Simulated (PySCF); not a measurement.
**K²⁺: atomic calculation**

System: K²⁺, configuration 1s2 2s2 2p6 3s2 3p5, multiplicity 2.
Method: unrestricted LDA, 6-31G*, non-relativistic, point nucleus (PySCF).

### Results in brief

```tsv
quantity	value
outcome	converged
total energy	−596.763607 hartree
kinetic energy	595.320540 hartree
⟨S²⟩	0.751
⟨L²⟩	2.01
SCF iterations	6
hardware	1 thread of Arm Neoverse N1, 40 GiB of memory available, shared host
```

### Notes

To bear in mind: level shift left on, which raises the virtual orbital energies.

### Input
```python
from pyscf import gto, scf, dft, mp, cc
import basis_set_exchange as bse
mol = gto.M(atom="K 0 0 0", charge=2, spin=1, symmetry="D2h",
            basis=gto.basis.parse(bse.get_basis("6-31G*", elements=["K"], fmt="nwchem", header=False)))
mf = dft.UKS(mol, xc="LDA,VWN")
mf.irrep_nelec = {'Ag': (3, 3), 'B1u': (2, 2), 'B2u': (2, 2), 'B3u': (2, 1)}
mf.kernel()
```

The script is an equivalent of what the driver set up; the driver computed the properties (radii, ⟨L²⟩, response) afterwards. It also set what the script leaves out: max_cycle = 50, level_shift = 0.1, guess = minao. It held the occupations shell by shell, which the script's counts by irreducible representation don't always enforce.

The run was one of a batch that the task file lists, launched with:
```bash
OMP_NUM_THREADS=1 python <driver script> TASK.json OUT
```

### Log (extracts)
```
damping factor = 0
level_shift factor = 0.1
DIIS = <class 'pyscf.scf.diis.CDIIS'>
diis_start_cycle = 1
diis_space = 10
diis_damp = 0
SCF conv_tol = 1e-09
SCF conv_tol_grad = None
number electrons alpha = 9  beta = 8
irrep_nelec {'Ag': (3, 3), 'B1g': (0, 0), 'B2g': (0, 0), 'B3g': (0, 0), 'B1u': (2, 2), 'B2u': (2, 2), 'B3u': (2, 1)}
XC functionals = LDA,VWN
    P. A. M. Dirac.,  Math. Proc. Cambridge Philos. Soc. 26, 376 (1930)
    F. Bloch.,  Z. Phys. 57, 545 (1929)
    S. H. Vosko, L. Wilk, and M. Nusair.,  Can. J. Phys. 58, 1200 (1980)
alpha HOMO (B3u) = -0.7010668724122  LUMO (Ag) = -0.041418701583492

WARN: HOMO -0.7010668724122 >= LUMO -0.7010668724122

cycle= 1 E= -596.744895159854  delta_E= 1.36  |g|= 0.165  |ddm|= 1.29
alpha HOMO (B2u) = -1.53363704295311  LUMO (Ag) = -0.59165248074393
  HOMO = -1.51000599152  LUMO = -1.42505479898  gap/eV = 2.31164
cycle= 2 E= -596.763569480165  delta_E= -0.0187  |g|= 0.0075  |ddm|= 0.314
alpha HOMO (B1u) = -1.51007299452932  LUMO (Ag) = -0.56851876595337
  HOMO = -1.48709367836  LUMO = -1.39695189907  gap/eV = 2.45288
cycle= 3 E= -596.76360669494  delta_E= -3.72e-05  |g|= 0.000617  |ddm|= 0.0122
alpha HOMO (B1u) = -1.50986330796098  LUMO (Ag) = -0.568537837800075
  HOMO = -1.48694695748  LUMO = -1.39683628766  gap/eV = 2.45204
cycle= 4 E= -596.763606975997  delta_E= -2.81e-07  |g|= 5.26e-05  |ddm|= 0.00098
alpha HOMO (B2u) = -1.50988405835888  LUMO (Ag) = -0.568554593073564
  HOMO = -1.48697334991  LUMO = -1.39684227966  gap/eV = 2.45259
cycle= 5 E= -596.763606978081  delta_E= -2.08e-09  |g|= 3.97e-06  |ddm|= 8.55e-05
alpha HOMO (B2u) = -1.50988383449079  LUMO (Ag) = -0.568555085039304
  HOMO = -1.48697328271  LUMO = -1.39684246883  gap/eV = 2.45258
cycle= 6 E= -596.763606978093  delta_E= -1.21e-11  |g|= 2.86e-07  |ddm|= 6.44e-06
converged SCF energy = -596.763606978093  <S^2> = 0.75077983  2S+1 = 2.0007797
```

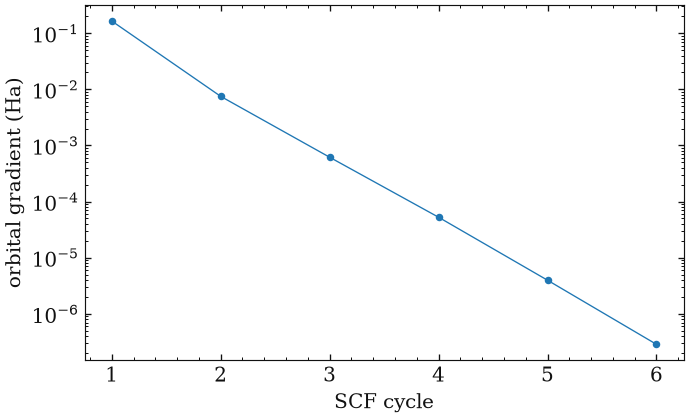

Convergence: orbital gradient against the SCF cycle. The residual falls at every step. It goes from 0.17 to 2.9×10⁻⁷ in 6 steps.

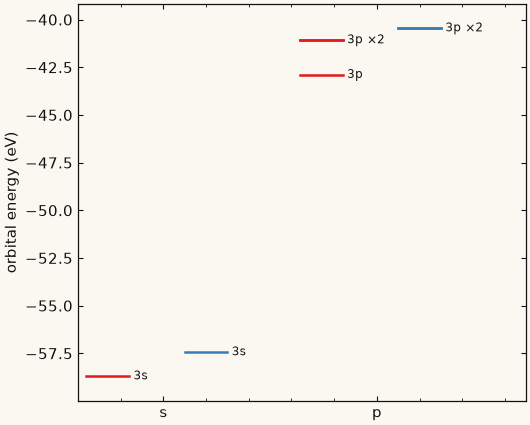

Orbital energies of the mean field, from the top down to −58.7 eV, by angular momentum, α spin at the left of each column and β at the right; ×n counts the orbitals under one label. The highest filled orbital is 3p β at −40.5 eV, the lowest empty one p β at −38.0 eV.

Timing: the PySCF run behind this needed 0.2 s on one thread of Arm Neoverse N1. The machine was shared with other jobs. Work shared with other runs, such as the integrals, isn't counted.
